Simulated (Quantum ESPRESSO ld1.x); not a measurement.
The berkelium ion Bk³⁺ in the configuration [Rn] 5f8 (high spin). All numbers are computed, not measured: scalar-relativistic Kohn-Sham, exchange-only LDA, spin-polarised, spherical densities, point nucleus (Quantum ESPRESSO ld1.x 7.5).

Wanted: the radial spin density.

The curve integrates to 6 unpaired electrons, held by 5f (+6). Its largest value, 6.17 electrons/bohr, lies near r = 0.90 bohr. Regions of the opposite sign are negligible.

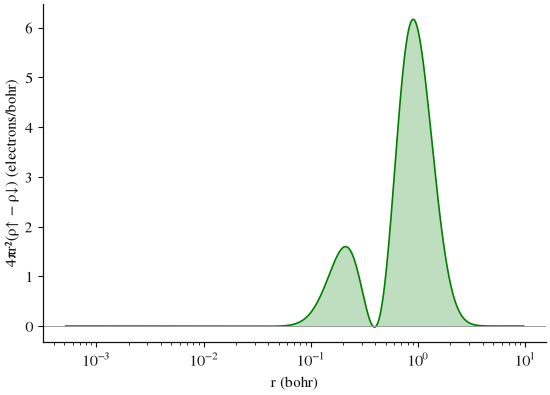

The calculation behind this took 1.2 s (wall time) on one thread (processor not recorded).
